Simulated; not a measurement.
**RaCl₂ (slab): density, localisation and related maps**

Input

```
crystal:
  lattice:
    - [5.2408764448, 0.0, 0.0]
    - [-2.6204382224, 4.5387321393, 0.0]
    - [0.0, 0.0, 25.6978942457]
  atoms:
    - { symbol: Cl, position: [0.0, 0.0, 0.291852707] }
    - { symbol: Ra, position: [0.6666666667, 0.3333333333, 0.3334821656] }
    - { symbol: Cl, position: [0.3333333333, 0.6666666667, 0.3751116242] }
    - { symbol: Cl, position: [0.6666666667, 0.3333333333, 0.4583705414] }
    - { symbol: Ra, position: [0.3333333333, 0.6666666667, 0.5] }
    - { symbol: Cl, position: [0.0, 0.0, 0.5416294586] }
    - { symbol: Cl, position: [0.3333333333, 0.6666666667, 0.6248883758] }
    - { symbol: Ra, position: [0.0, 0.0, 0.6665178344] }
    - { symbol: Cl, position: [0.6666666667, 0.3333333333, 0.708147293] }
basis:
  ecutwfc: 600
  ecutrho_ratio: 5
kpoints:
  mp_grid: { grid: [6, 6, 1] }
hamiltonian:
  xc: pbesol
scf:
  occupations: { method: gaussian, width: 0.05 }
output:
  forces: true
  eigenvalues: true
  write_density: true
  write_potential: true
  elf: true
  volumetric_format: npy
relax:
  adjacent_minimum: "off"
  f_tol: 0.02
  max_steps: 60
efield:
  axis: 3
  dipole_correction: true
  ramp_width: 0.04
```

Run with:

```sh
dft run input.yaml --threads 2 --pin off --max-ram 4096MiB --backend cpu --events-out ev --progress --plain --runs-dir out
```

The fields are those of the relaxed geometry.

Built by placing these elements on a known structure type.

All numbers below come from DFT PBEsol, scalar-relativistic, plane waves, PAW.

The density is the valence pseudo-density of a PAW calculation; it isn't the true density close to the nuclei.

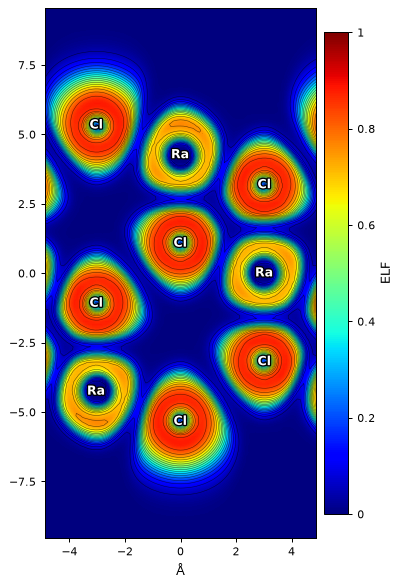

Figure 1. ELF on the (110) plane of the calculation cell, a cut from vacuum to vacuum.

What does the map show?

- Atoms in the plane: Cl and Ra.
- Ra–Cl (3.18 Å): the ELF is about 0.10 at the midpoint (no shared electron pair shows on this line).
- The features right at Ra lie inside the PAW spheres, where the map follows smoothed inner orbitals and isn't to be read closely.

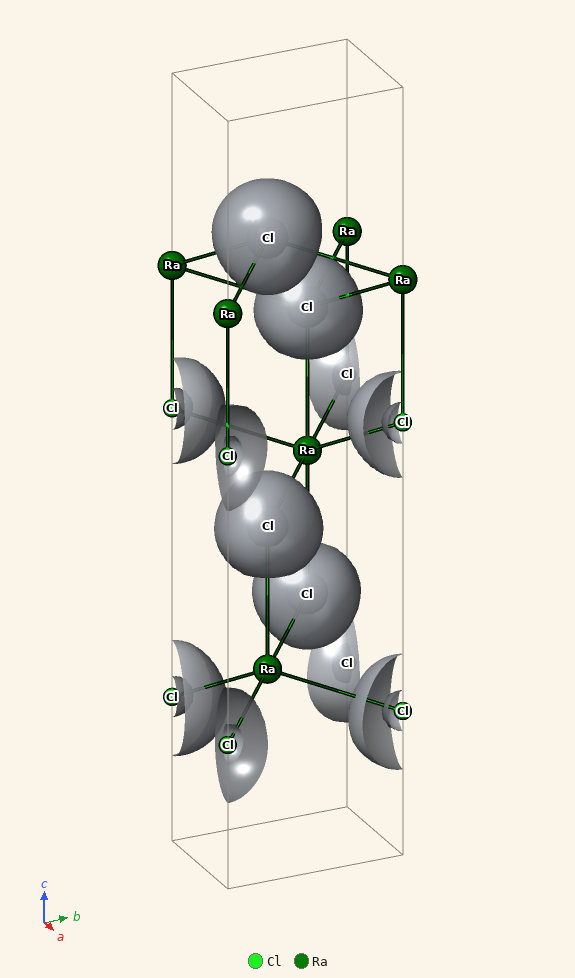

Figure 2. Isosurface of the ELF at 0.75 (grey), seen slightly off an axis. Core shells and regions of very low density are left out. Sticks mark near contacts.

Identify the bonds, lone pairs and shells in this picture.

The surface consists of six regions wrapped around Cl (the valence shell of each), counted in one cell of 9 atoms. Counts are for one cell; the picture repeats the cell along the surface.

Does the calculation make it a metal, or give it a gap?

It is gapped, with a Kohn–Sham gap of 5.1 eV on the k-point mesh, an upper bound to the gap of this method.

The PBEsol relaxation behind this (9 atoms in its input) took 1.7 min of wall time on 2 threads of Arm Neoverse V1, with a peak memory of 2.1 GiB. The host was shared with other jobs. The program was a development build.
